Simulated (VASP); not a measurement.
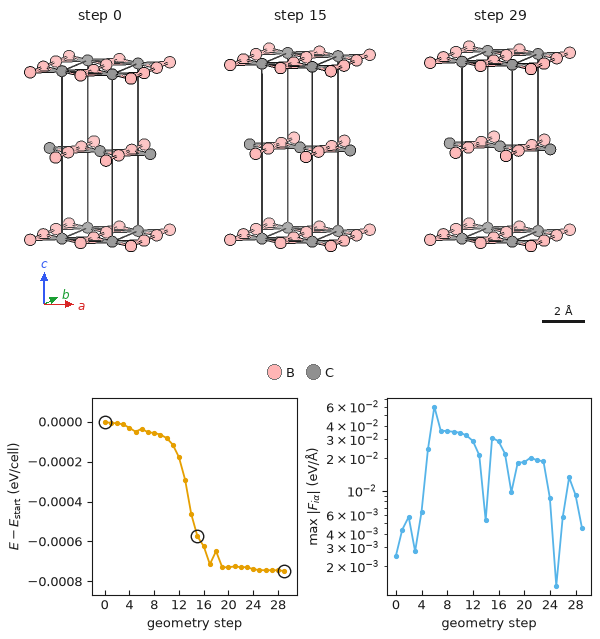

Frames of a relaxation of a crystal of B₂C (a generated structure, set up in Immm), marked on the history of the run. Style: ball-and-stick. Shown: the conventional cell (2 times the calculation's cell), slightly off an axis. Lengths and directions refer to the drawn axes.

The run lets cell and atoms move.

Method: Kohn-Sham DFT of a periodic cell, PBE, VASP PAW PBE potentials, recommended (VASP).

The input:
```
SYSTEM = B2C
PREC = Accurate ; ENCUT = 520
EDIFF = 1E-7 ; ISMEAR = 0
SIGMA = 0.1 ; LREAL = .False.
LASPH = .True. ; NELM = 120
ALGO = Normal ; ISIF = 3
LWAVE = .False. ; LCHARG = .False.
GGA = PE ; IBRION = 2
NSW = 60 ; EDIFFG = -0.005
POTIM = 0.3 ; KPAR = 4
```

Launched with:
```bash
cat potpaw_PBE.64/B/POTCAR potpaw_PBE.64/C/POTCAR > POTCAR
mpirun -np 4 vasp_std > vasp.out
```

### What happens along the run?

No atom moves by more than 0.005 Å relative to the cell. Cell: a 2.576 → 2.575 Å (0.0 %), b 3.428 → 3.430 Å (0.0 %), c 8.103 → 8.562 Å (+5.7 %). Volume +5.7 %. The space group stays Immm (No. 71). Over 29 geometry steps the energy falls by 0.7 meV per cell of the calculation. The largest force component goes from 0.0025 to 0.0045 eV/Å. Pressure: 0.10 GPa at the start and 0.00 GPa at the end. From step 0 to 15: volume +4.4 %, energy −0.6 meV per cell of the calculation. From step 15 to 29: volume +1.3 %, energy −0.2 meV per cell of the calculation.

Limits of the set-up: without a dispersion correction the spacing of layers or molecules that only dispersion holds together is unreliable.

The PBE cell relaxation behind this (3 atoms in its input) took 11 min (wall time) on 4 MPI ranks of AMD EPYC 9R45 (Zen 5). The host was shared with other jobs, which can slow a run.
